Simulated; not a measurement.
**AlGeH₄NO (SMILES [NH2][GeH]1[O][AlH]1): density, localisation and related maps**

```xyz
8

N    -1.0007    1.3304    0.5144
Ge    0.2391    0.0001    0.6269
O     1.1775   -0.3460   -0.9835
Al    0.4315   -1.8569   -0.7691
H    -0.6626    2.2764    0.6119
H    -1.6821    1.2712   -0.2261
H     1.2379    0.5119    1.6854
H     0.3517   -3.2441   -1.5156
```

Geometry: PBE0-D4/def2-TZVP.

Method: RKS PBE0-D4/def2-TZVPP.

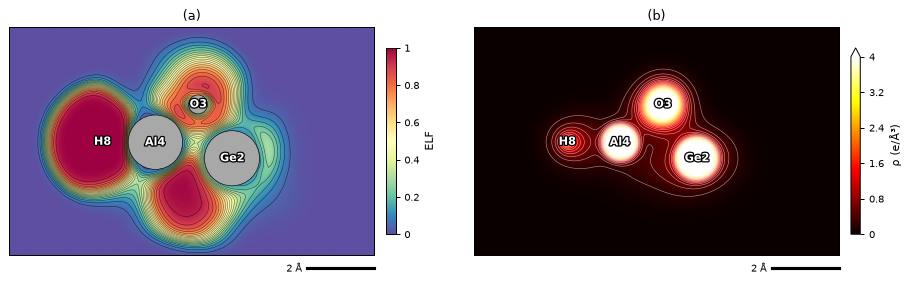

Figure 1. (a) ELF; (b) electron density on the plane of atoms O3, Al4 and H8. Grey discs cover the atomic cores in the ELF map.

**Interpret the plot.**

Atoms in the plane: Ge, O, Al and H.
Al–O (1.70 Å): ρ at the midpoint is about 0.95 e/Å³; the ELF peaks at about 0.85 in the valence shell of O, 0.6 Å from its nucleus, and is about 0.50 at the midpoint.
Ge–O (1.90 Å): ρ is about 0.78 e/Å³ halfway; the ELF peaks at about 0.80 in the valence shell of O, 0.6 Å from its nucleus, and is about 0.35 at the midpoint.
Al–Ge (2.33 Å): ρ at the midpoint is about 0.45 e/Å³; the ELF is about 0.50 at the midpoint.
Al–H (1.58 Å): ρ is about 0.57 e/Å³ halfway; the ELF climbs to about 1 towards the hydrogen.
The ELF also peaks beside O3, away from the bonds: lone-pair regions.

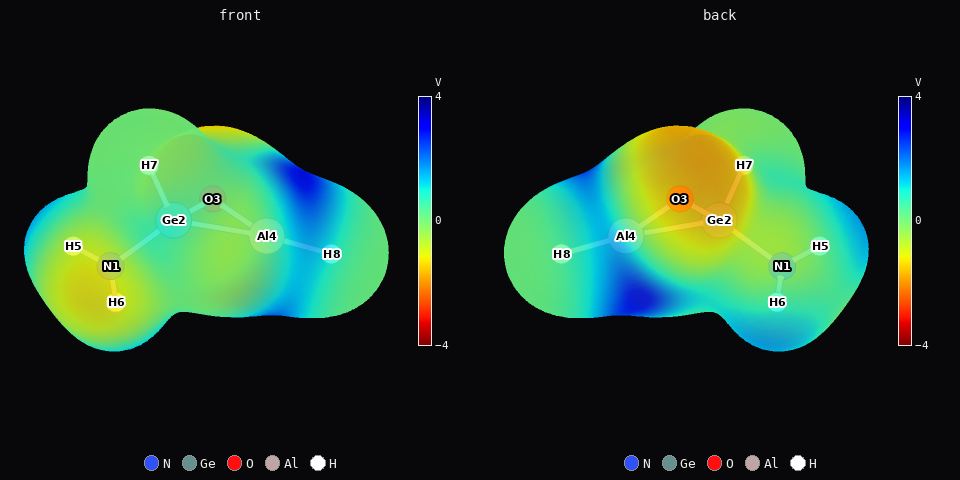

Figure 2. The molecular electrostatic potential painted on the density surface at 0.002 e/bohr³, seen from the front and from behind; the colour scale runs from red (negative) to blue (positive).

**Which sites attract a positive test charge, and which a negative one?**

A positive charge is drawn to the negative regions and a negative charge to the positive ones. The most negative region (about −1.9 V) lies over O3, the most positive (about +3.1 V) over Al4. O3 is a likely acceptor of a hydrogen bond.

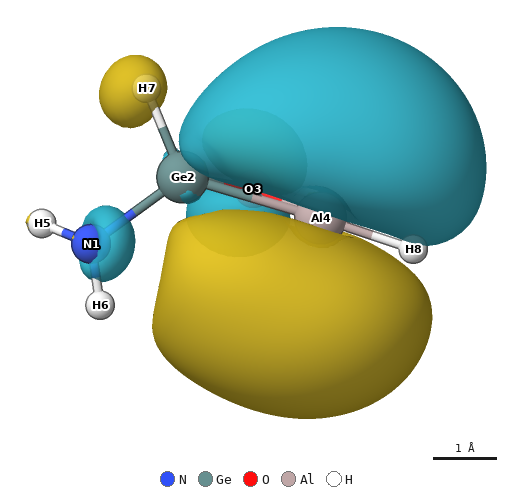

Figure 3. One frontier orbital at ±0.05 Å⁻³ᐟ² (yellow and cyan are the two phases), seen across its widest extent.

**Which orbital is it: HOMO or LUMO?**

The LUMO, at −1.41 eV. By Hirshfeld shares it lies mainly on Al4 (about 70 %), Ge2 (about 10 %) and O3 (about 10 %).

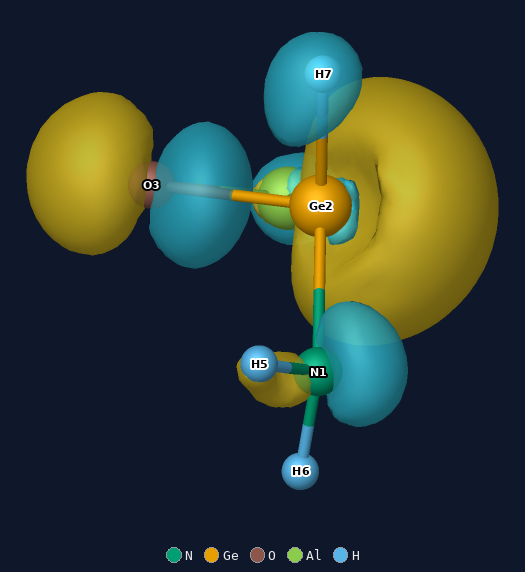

Figure 4. The HOMO at ±0.15 Å⁻³ᐟ² (yellow and cyan are the two phases), seen at an oblique angle.

**Where does this orbital lie, and at what energy?**

Its weight (Hirshfeld) is mainly on Ge2 (about 35 %), O3 (about 25 %) and Al4 (about 25 %). Its energy is −6.31 eV.

Run time: a run of the PBE0-D4/def2-TZVPP single point behind this (8 atoms in its input) took 4.9 s (wall time) on 2 threads of Arm Neoverse V1. Launch command: `dft run in.yaml --threads 2 --pin off --events-out ev --progress --plain --max-ram 4352MiB`. The host was shared, so the time is rough. The program was a development build.
